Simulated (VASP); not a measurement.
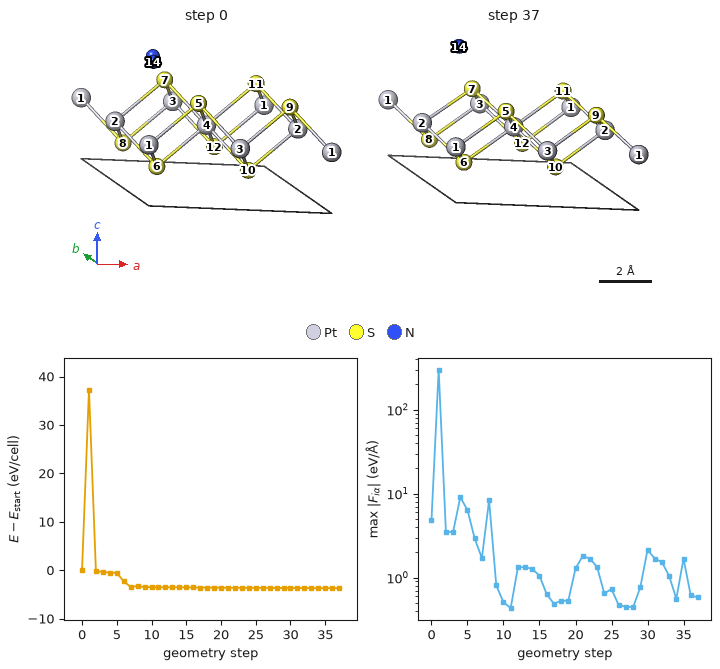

First and last geometry of a relaxation of a slab of composition Pt2S4N, with the history of the run. Style: ball-and-stick. Shown: the cell of the calculation, outlined in the plane, without the vacuum, slightly off an axis.

The run lets the atoms move in a fixed cell.

All numbers below come from Kohn-Sham DFT of a periodic cell, PBEsol, VASP PAW PBE potentials, recommended (VASP 6.6.1).

Input file:
```
SYSTEM = Pt2S4N
  ALGO = Fast
  EDIFF = 1E-6
  EDIFFG = -0.03
  ENCUT = 520
  GGA = PS
  IBRION = 2
  ISIF = 2
  ISMEAR = 0
  LASPH = .TRUE.
  LCHARG = .FALSE.
  LREAL = .FALSE.
  LWAVE = .FALSE.
  NELM = 80
  NSW = 80
  PREC = Accurate
  SIGMA = 0.02
```

Run as
```bash
cat potpaw_PBE.64/Pt/POTCAR potpaw_PBE.64/S/POTCAR potpaw_PBE.64/N/POTCAR > POTCAR
mpirun -np 1 vasp_std > vasp.out
```

Read the history and describe the run.

The run was cut off at its time limit before the relaxation converged, so the last structure is only a point on the way. The atom that moves furthest relative to the layer's centre is an N atom (0.61 Å along the normal (+c)). By element the largest moves are N 0.61 Å, S 0.37 Å, Pt 0.10 Å. The cell doesn't change. Some distances before and after: Pt–S 2.520 → 2.360 Å, Pt–S 2.520 → 2.394 Å, Pt–S 2.520 → 2.421 Å, N–N 1.154 → 1.116 Å. Among the angles between lasting bonds that change: S–Pt–S 90.2° → 98.9°, Pt–S–Pt 90.2° → 98.6°, S–Pt–S 90.2° → 98.3°. The energy falls by 3.697 eV per cell of the calculation in 37 geometry steps. Largest force component: 4.8 eV/Å at the start, 0.58 eV/Å at the end. At step 1 the optimiser overshot: the energy rose above the start, and later steps came back. It ran on 1 thread of Intel(R) Xeon(R) 6975P-C (Granite Rapids) (shared host).

Timing: the PBEsol relaxation behind this (14 atoms in its input) was stopped at its time limit after 1.7 h of wall time on one MPI rank of Intel Xeon 6975P-C (Granite Rapids). The machine was shared, so the time is rough.
